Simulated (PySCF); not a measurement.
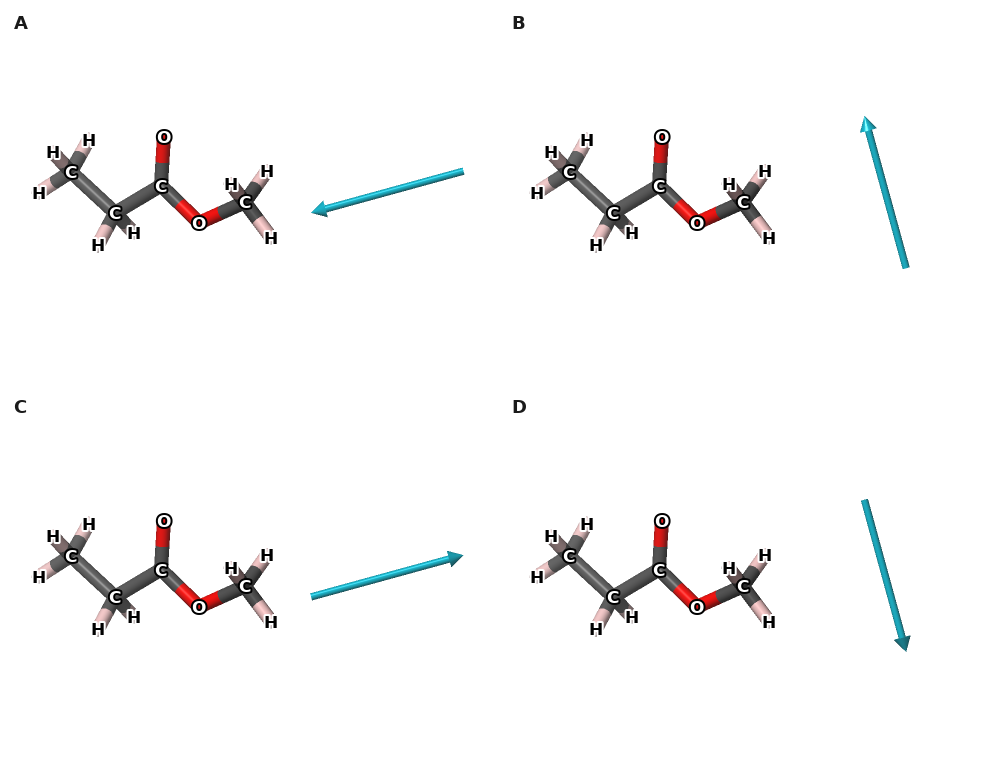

The same molecule four times, each with an arrow. Computed geometry: GFN2-xTB optimisation. No frequency run is at hand to confirm it as a minimum. Properties computed with B3LYP/pcJ-1, gas phase (PySCF 2.14.0).

Which arrow points along the dipole moment, from the negative to the positive end?

Answer. D. The dipole moment is 1.77 D.

Cost: the B3LYP/pcJ-1 indirect spin-spin coupling run behind this (14 atoms in its input) needed 26 s of wall time on one thread (processor not recorded).
